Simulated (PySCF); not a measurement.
**C5H5F: a tour of settings**

Which settings matter for C5H5F (`C=C=C/C=C/F`)?

Programs: PySCF 2.14.0, with density-fitted response routines of our own. Each step states its level of theory. These are calculated values for one molecule in the gas phase, unless marked as measured. Atoms count from 0, in the outputs and in this text.

**1. The molecule as given**

11 atoms, charge 0, multiplicity 1; geometry from: GFN2-xTB.

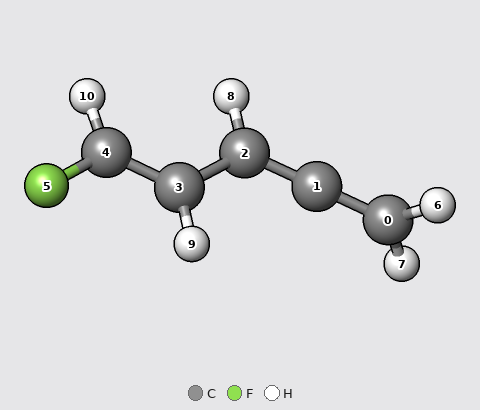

The starting geometry (carbon grey, fluorine green, hydrogen white), atoms numbered; sticks join atoms by distance.

**2. Shielding tensors: PBE0/pcSseg-1**

Job settings and geometry (Å):

```
{"job": {"kind": "nmr", "xc": "PBE0", "basis": "pcSseg-1"}, "charge": 0, "multiplicity": 1}
C      2.564389    -0.254282     0.047515
C      1.338929     0.152324     0.065171
C      0.097128     0.559225     0.082283
C     -1.033602    -0.326422    -0.084404
C     -2.287605     0.106405    -0.064359
F     -3.326349    -0.732833    -0.222516
H      3.075968    -0.562222     0.946156
H      3.136405    -0.300727    -0.866110
H     -0.120313     1.610011     0.226510
H     -0.830239    -1.377182    -0.230195
H     -2.609286     1.128374     0.073985
```

With the program's defaults for keys left out, this is: GIAO PBE0/pcSseg-1 NMR shielding, non-relativistic, gas phase.

Command:

```bash
$ OMP_NUM_THREADS=1 python probes_run.py task.json out
```

The driver reads the jobs from task.json and runs them one after another.

Standard output:

```text
coarse grid: 9616 points
cycle   1  E = -292.8386900936  dE =  8.561e-01  |g| = 4.723e-01  |ddm| = 3.268e+00
cycle   2  E = -292.8110416826  dE =  2.765e-02  |g| = 6.182e-01  |ddm| = 8.554e-01
cycle   3  E = -292.8828885165  dE = -7.185e-02  |g| = 9.175e-02  |ddm| = 5.239e-01
cycle   4  E = -292.8847269320  dE = -1.838e-03  |g| = 3.723e-02  |ddm| = 1.025e-01
cycle   5  E = -292.8850155194  dE = -2.886e-04  |g| = 1.395e-02  |ddm| = 4.045e-02
cycle   6  E = -292.8850608323  dE = -4.531e-05  |g| = 2.302e-03  |ddm| = 1.344e-02
cycle   7  E = -292.8850619709  dE = -1.139e-06  |g| = 9.361e-04  |ddm| = 2.727e-03
final grid: 94504 points
cycle   8  E = -292.9282191371  dE = -2.537e-05  |g| = 6.682e-03  |ddm| = 3.670e-02
cycle   9  E = -292.9282126480  dE =  6.489e-06  |g| = 8.912e-03  |ddm| = 1.317e-02
cycle  10  E = -292.9282298523  dE = -1.720e-05  |g| = 1.693e-03  |ddm| = 8.298e-03
cycle  11  E = -292.9282304625  dE = -6.103e-07  |g| = 2.179e-04  |ddm| = 1.533e-03
cycle  12  E = -292.9282304699  dE = -7.385e-09  |g| = 1.389e-04  |ddm| = 2.549e-04
cycle  13  E = -292.9282304741  dE = -4.232e-09  |g| = 2.078e-05  |ddm| = 1.148e-04
cycle  14  E = -292.9282304742  dE = -7.844e-11  |g| = 1.176e-05  |ddm| = 2.894e-05
converged SCF energy = -292.9282304742

GIAO shielding tensors (ppm)
atom      isotropic    diamagn.    paramagn.     s11        s22        s33       span
  0 C      106.049     261.372    -155.323     16.697    131.791    169.657    152.960
  1 C      -39.112     261.988    -301.100    -63.600    -39.428    -14.310     49.290
  2 C       94.553     259.584    -165.031     14.624    106.441    162.592    147.968
  3 C       70.321     255.034    -184.713    -27.043     88.557    149.449    176.493
  4 C       26.910     251.196    -224.286    -64.021     70.372     74.379    138.400
  5 F      294.229     469.692    -175.464    200.191    289.345    393.150    192.959
  6 H       26.485      29.530      -3.045     24.671     25.055     29.731      5.060
  7 H       26.486      29.524      -3.038     24.671     25.056     29.731      5.060
  8 H       25.919      31.206      -5.287     23.607     25.997     28.154      4.547
  9 H       25.607      31.488      -5.880     23.970     24.113     28.739      4.769
 10 H       24.686      29.958      -5.272     22.384     23.675     27.998      5.614
```

Run time: 13 s. Hardware: 1 thread of Intel Xeon Platinum 8488C, shared host; peak memory 0.59 GiB.

Shifts follow as δ = σ(reference) − σ, with reference shieldings (ppm) from runs at the same level and on the same kind of geometry: 1H TMS 31.72, 13C TMS 186.9, 19F CFCl3 170.9. The references are single molecules in the gas phase, so shifts against H2O, NH3, PH3, H3PO4 or CFCl3 are not on the usual liquid scales and can be off by tens of ppm. Atoms listed in one row are averaged.

```tsv
atoms	environment	σ (ppm)	δ (ppm)	δ scaled to CDCl3
C1	central carbon of an allene	-39.1	226.0	218.7
C4	alkene CH bonded to F	26.9	160.0	154.3
C3	alkene CH	70.3	116.6	111.9
C2	terminal carbon of a cumulated C=C=C unit	94.6	92.4	88.2
C0	terminal carbon of a cumulated C=C=C unit	106.0	80.9	77.0
H10	hydrogen on an alkene CH bonded to F	24.69	7.03	6.73
H9	hydrogen on an alkene CH	25.61	6.11	5.87
H8	hydrogen on a terminal carbon of a cumulated C=C=C unit	25.92	5.80	5.57
H6, H7	hydrogen on a terminal carbon of a cumulated C=C=C unit	26.49	5.23	5.04
F5	vinylic fluorine	294.2	-123.3	–
```

The scaled column applies a straight-line fit of computed shieldings to shifts measured in CDCl3; 19F shifts take a fit of their own (root-mean-square error 0.16 ppm for H, 1.9 ppm for C).

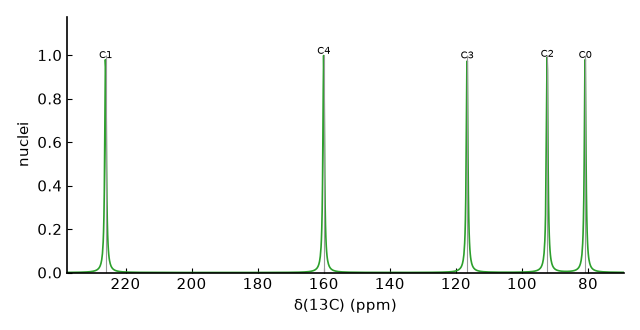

13C lines at the computed shifts, without couplings. Lines are broadened to a width of 0.58 ppm (Lorentzian).

The run also stored atomic charges by several schemes (e):

```tsv
atoms	Mulliken	IAO	Hirshfeld	ESP fit
C0	-0.14	-0.36	-0.11	-0.57
C1	-0.13	0.03	0.00	0.20
C2	-0.19	-0.19	-0.06	-0.36
C3	-0.17	-0.19	-0.07	-0.10
C4	0.25	0.14	0.04	-0.04
F5	-0.28	-0.27	-0.09	-0.15
```

Mulliken charges:

```tsv
atom	value (e)
C0	-0.14
C1	-0.13
C2	-0.19
C3	-0.17
C4	0.25
F5	-0.28
H6	0.15
H7	0.15
H8	0.13
H9	0.13
H10	0.10
```

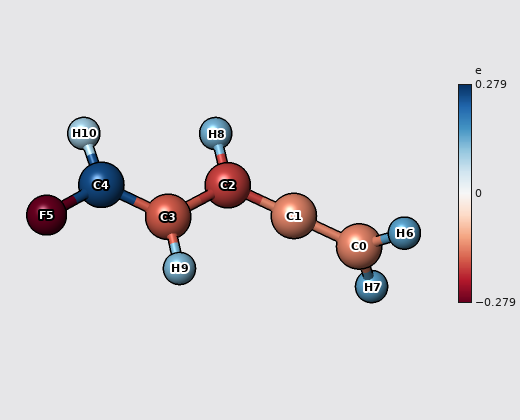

Mulliken charges, as colours on the atoms.

Mayer bond orders: C0–C1 2.09, C1–C2 1.85, C2–C3 1.10, C3–C4 1.81, C4–F5 0.93.

**3. Ultraviolet spectrum: PBE0/def2-SVPD**

Same as in step 2 but for these lines:

```diff
@@ -1,2 +1,2 @@
-{"job": {"kind": "nmr", "xc": "PBE0", "basis": "pcSseg-1"}, "charge": 0, "multiplicity": 1}
+{"job": {"kind": "uv", "xc": "PBE0", "basis": "def2-SVPD", "nstates": 6, "ntriplets": 2}, "charge": 0, "multiplicity": 1}
 C      2.564389    -0.254282     0.047515
```

With the program's defaults for keys left out, this is: TDDFT PBE0/def2-SVPD, vertical, gas phase, core orbitals frozen in the response.

Standard output:

```text
coarse grid: 9616 points
cycle   1  E = -292.6719361663  dE =  8.068e-01  |g| = 4.375e-01  |ddm| = 7.886e+00
cycle   2  E = -292.6440549003  dE =  2.788e-02  |g| = 5.778e-01  |ddm| = 1.454e+00
cycle   3  E = -292.7124801252  dE = -6.843e-02  |g| = 8.881e-02  |ddm| = 8.300e-01
cycle   4  E = -292.7142335626  dE = -1.753e-03  |g| = 3.648e-02  |ddm| = 2.273e-01
cycle   5  E = -292.7145176874  dE = -2.841e-04  |g| = 1.341e-02  |ddm| = 8.107e-02
cycle   6  E = -292.7145612014  dE = -4.351e-05  |g| = 2.316e-03  |ddm| = 2.687e-02
cycle   7  E = -292.7145624459  dE = -1.244e-06  |g| = 8.727e-04  |ddm| = 5.522e-03
final grid: 94504 points
cycle   8  E = -292.7577779862  dE = -2.313e-05  |g| = 6.666e-03  |ddm| = 1.346e-01
cycle   9  E = -292.7577704465  dE =  7.540e-06  |g| = 9.119e-03  |ddm| = 2.873e-02
cycle  10  E = -292.7577887833  dE = -1.834e-05  |g| = 1.614e-03  |ddm| = 1.603e-02
cycle  11  E = -292.7577893795  dE = -5.962e-07  |g| = 2.041e-04  |ddm| = 2.749e-03
cycle  12  E = -292.7577893862  dE = -6.717e-09  |g| = 1.245e-04  |ddm| = 4.968e-04
cycle  13  E = -292.7577893899  dE = -3.672e-09  |g| = 2.033e-05  |ddm| = 2.468e-04
cycle  14  E = -292.7577893900  dE = -7.537e-11  |g| = 1.216e-05  |ddm| = 5.071e-05
converged SCF energy = -292.7577893900

Static polarisability (au): isotropic 69.582, principal 40.794 48.647 119.304

Singlet excitations
state   eV       nm        f      main configurations
  1   5.2224    237.4   0.00000   H->L+1 0.94
  2   5.7737    214.7   0.00012   H-1->L 0.94
  3   5.8942    210.3   0.79606   H->L 0.97
  4   6.4808    191.3   0.00001   H->L+2 0.96
  5   6.7604    183.4   0.00292   H->L+3 0.96
  6   6.9680    177.9   0.00118   H->L+4 0.83, H-2->L 0.15

Triplet excitations (Tamm-Dancoff, eV): 3.3029 4.8041
```

Run time: 20 s. Hardware: 1 thread of Intel Xeon Platinum 8488C, shared host; peak memory 0.7 GiB.

The orbitals next to the gap, with their largest atomic shares:

```tsv
orbital	eV	atoms
HOMO−3	-10.77	F5 39 %, C4 21 %, C3 16 %
HOMO−2	-9.44	C2 28 %, C3 27 %, C1 13 %
HOMO−1	-8.06	C0 41 %, C1 36 %, C2 8 %
HOMO	-6.68	C4 21 %, C1 21 %, C2 18 %
LUMO	-0.69	C4 25 %, C1 21 %, C3 15 %
LUMO+1	0.10	C0 30 %, C1 30 %, C2 12 %
LUMO+2	0.91	C0 34 %, C1 22 %, H7 10 %
```

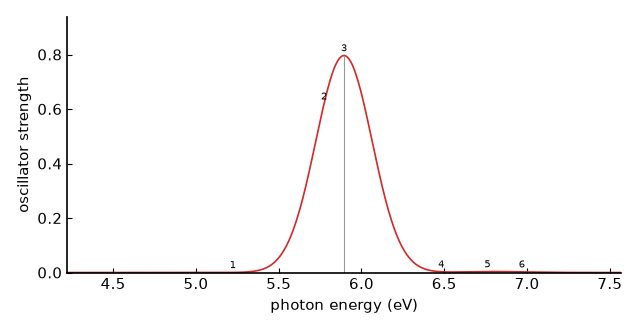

Absorption spectrum from the 6 singlet states computed; above the last one it falls off for lack of states. Lines are broadened to a width of 0.40 eV (Gaussian).

Ground-state properties from the same run:

```tsv
property	computed
dipole moment (D)	1.55
polarisability (Å³)	10.31
HOMO–LUMO gap (eV)	5.99
−ε(HOMO) (eV)	6.68
```

(Continued in part 2 of 2.)
